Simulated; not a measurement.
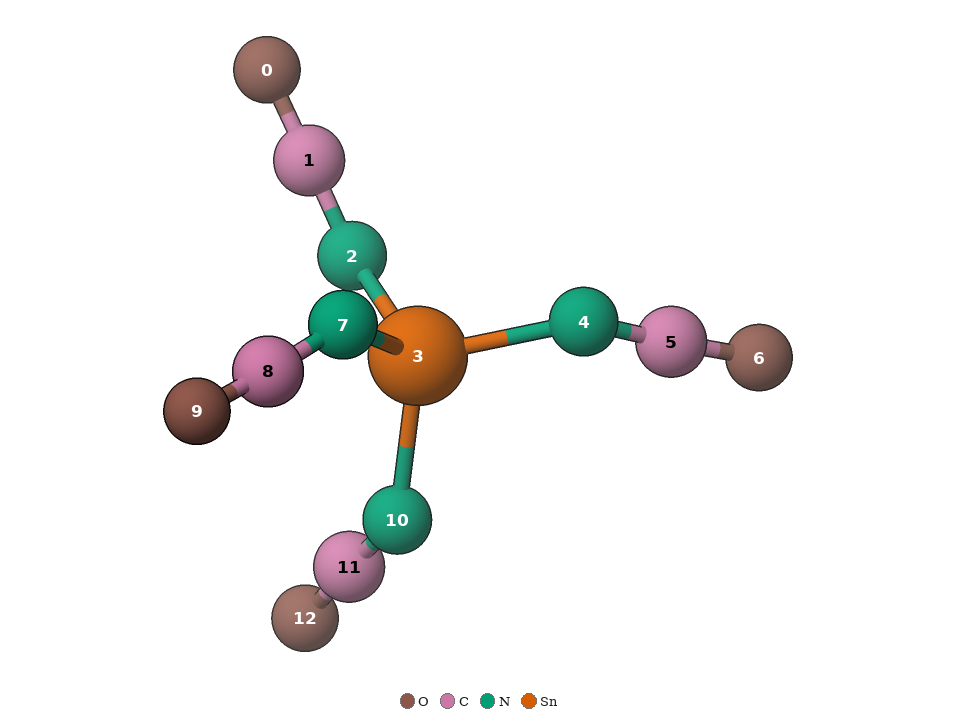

Starting geometry of the run. Atoms are numbered from 0, in the order of the input.

The calculation was set up as follows.

```yaml
crystal:
  periodic: [false, false, false]
  atoms:
    - {symbol: O, position_ang: [-1.841352, -0.876553, 3.361765]}
    - {symbol: C, position_ang: [-1.580301, -0.543661, 2.281751]}
    - {symbol: N, position_ang: [-1.392667, -0.193855, 1.140186]}
    - {symbol: Sn, position_ang: [0.222458, 0.152539, 0.041473]}
    - {symbol: N, position_ang: [0.814087, 2.023167, 0.255832]}
    - {symbol: C, position_ang: [0.418606, 3.095045, -0.135642]}
    - {symbol: O, position_ang: [0.103261, 4.160063, -0.470329]}
    - {symbol: N, position_ang: [1.737487, -0.964094, 0.644280]}
    - {symbol: C, position_ang: [2.242922, -1.990643, 0.256945]}
    - {symbol: O, position_ang: [2.781848, -2.970270, -0.051916]}
    - {symbol: N, position_ang: [-0.213719, -0.210594, -1.857496]}
    - {symbol: C, position_ang: [-1.189124, -0.651042, -2.419944]}
    - {symbol: O, position_ang: [-2.083006, -1.064803, -3.032008]}
basis:
  gaussian: {orbitals: def2-SVP}
hamiltonian: {xc: {name: PBE}, dispersion: d3bj}
md: {timestep: 2 fs, n_steps: 30, ensemble: nvt_nose_hoover, temperature: 500, initial_velocities: maxwell_boltzmann, seed: 311}
```

It was started with:

```sh
dft run in.yaml --threads 4 --pin off --events-out ev --progress --plain --max-ram 46080MiB --backend cuda --devices 0, --max-vram 37GiB
```

Result (its end):

```
mean field -24095.60287233 eV, -885.4970729720 hartree, gradient 1.3e-5 eV, S^2 0.000000; 0 other end points of the search recorded, 0 dependent functions left out
the calculation of the forces begins
reference -24095.60290998 eV, -885.4970743556 hartree; 53, 53 occupied and 141, 141 virtual orbitals, 2183 factors
2183 factors; their error is unknown
mean field -24095.60287233 eV, -885.4970729720 hartree, gradient 1.4e-5 eV, S^2 0.000000; 1 other end points of the search recorded, 0 dependent functions left out
the calculation of the forces begins
reference -24095.60290998 eV, -885.4970743556 hartree; 53, 53 occupied and 141, 141 virtual orbitals, 2183 factors
md step    30: t =    60.00 fs  T =   410.6 K  F+E_penalty+E_count = -24095.99475472 eV  E_kin = 0.583798 eV  conserved = -24095.45550982 eV  (38 SCF iters)
Total energy: -24095.99479237 eV, -885.5114757677 hartree
Atom 0 at    -1.977528    -0.622793     3.449987 Å, force     0.558960     0.180852    -1.120726 eV/Å
Atom 1 at    -1.572812    -0.425668     2.347808 Å, force    -0.610154    -0.131808     0.834280 eV/Å
Atom 2 at    -1.286399    -0.214348     1.175040 Å, force    -0.975936    -0.426431     0.799330 eV/Å
Atom 3 at     0.228158     0.160044    -0.013614 Å, force     1.205447     0.275596    -1.119327 eV/Å
Atom 4 at     0.720354     2.075400     0.417773 Å, force    -0.344814     1.725367    -0.570703 eV/Å
Atom 5 at     0.332990     3.205420     0.048379 Å, force     0.162074    -1.273317     0.223007 eV/Å
Atom 6 at    -0.005470     4.302604    -0.244478 Å, force     0.347698    -0.664749     0.256780 eV/Å
Atom 7 at     1.786319    -1.050882     0.547972 Å, force     0.953867    -2.241848    -0.773377 eV/Å
Atom 8 at     2.255630    -2.169223     0.193512 Å, force    -0.618679     0.761346    -0.164330 eV/Å
Atom 9 at     2.729895    -3.226505    -0.119124 Å, force    -0.705641     1.913852     0.746279 eV/Å
Atom 10 at    -0.186151     0.071633    -2.079036 Å, force    -0.449265    -0.556767     0.373478 eV/Å
Atom 11 at    -1.068263    -0.706241    -2.485736 Å, force    -1.819555    -1.512181     0.007600 eV/Å
Atom 12 at    -1.947923    -1.455383    -2.854883 Å, force     2.295998     1.950088     0.507708 eV/Å
Dipole moment:     0.062394    -0.004926    -0.046955 e Å
```

The calculation finished and met its thresholds.

Timing: the calculation behind this (13 atoms in its input) took 27 s on one NVIDIA H100 GPU, with 4 threads of AMD EPYC 7R13. The host and GPU were shared with other jobs. The program was a development build.
